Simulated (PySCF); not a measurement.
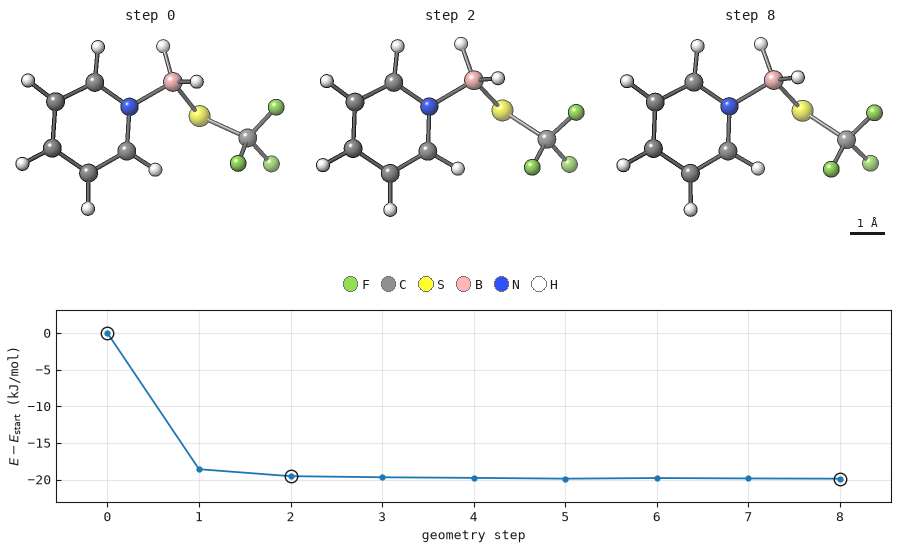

Frames of a relaxation of C6H7BF3NS, marked on the history of the run. The picture is a ball-and-stick view, seen at a tilt.

The start comes from GFN2-xTB. Its atoms were then displaced at random by about 0.01 Å.

Level of theory: PBE0-D3(BJ)/def2-SVP geometry optimisation, gas phase in PySCF 2.14.0, density-fitted response routines. 

Q: What happens along the run?

A: The atom that moves furthest after the best rigid fit is an F atom (0.30 Å). Largest moves by element: F 0.30 Å, S 0.18 Å, H 0.14 Å, B 0.07 Å, C 0.07 Å, N 0.02 Å. Near-neighbour distances that change, for instance: B–N 1.560 → 1.611 Å, B–H 1.168 → 1.216 Å, B–S 1.946 → 1.901 Å, C–H 1.064 → 1.091 Å. Among the angles between lasting bonds that change: N–B–H 109.0° → 105.7°, S–B–N 107.6° → 110.7°, C–C–H 120.0° → 122.8°. Over 8 geometry steps the energy falls by 19.9 kJ/mol. The run took 3.3 min on 1 thread of Arm Neoverse V2, with other jobs on the host. From step 0 to 2: an F atom moves most (0.23 Å), energy −19.5 kJ/mol. From step 2 to 8: an F atom moves most (0.09 Å), energy −0.34 kJ/mol.

```tsv
step	E − E(0), kJ/mol
0	0.00
1	-18.59
2	-19.54
3	-19.69
4	-19.78
5	-19.88
6	-19.80
7	-19.85
8	-19.88
```
